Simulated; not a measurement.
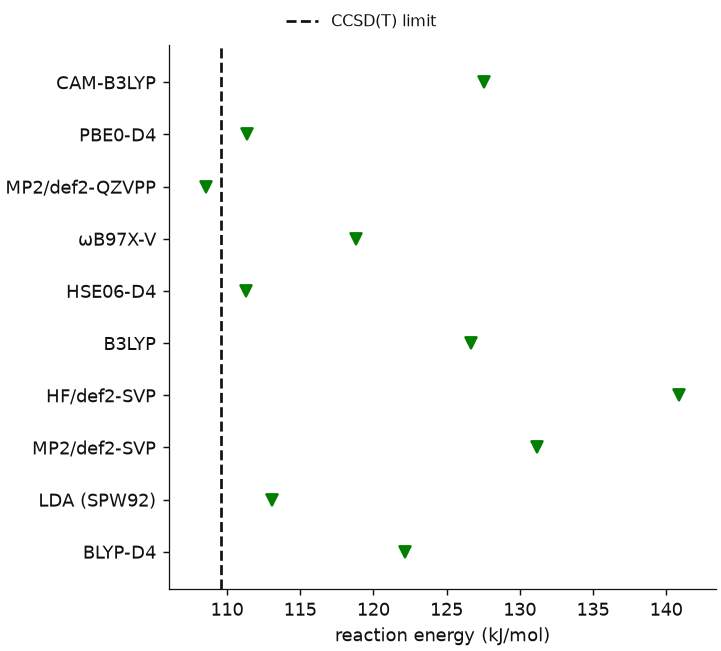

Electronic reaction energy of BSiNH₃F (FB1N[SiH2]1) + CH₄ (C) → CH₆BNSi (CB1N[SiH2]1) + HF (F) (SMILES in brackets) at several levels (functionals in def2-TZVPP unless a basis is named), isolated molecules at PBE0-D4 triple-zeta geometries, minima by their frequencies, no zero-point or thermal terms. The line is frozen-core CCSD(T) at the basis limit (MP2 extrapolated from triple and quadruple zeta, plus CCSD(T) less MP2 in a smaller set). No dispersion term is added to CAM-B3LYP and B3LYP. The distance of MP2/def2-QZVPP, HF/def2-SVP and MP2/def2-SVP to the limit includes basis error.

**What range do the values span, the line included?**

From 108.6 kJ/mol (MP2/def2-QZVPP) to 140.9 kJ/mol (HF/def2-SVP).

**Which level comes closest to the line (CCSD(T) limit), and which misses most?**

Closest MP2/def2-QZVPP (108.6 kJ/mol), against 109.6 kJ/mol; farthest HF/def2-SVP (140.9 kJ/mol).
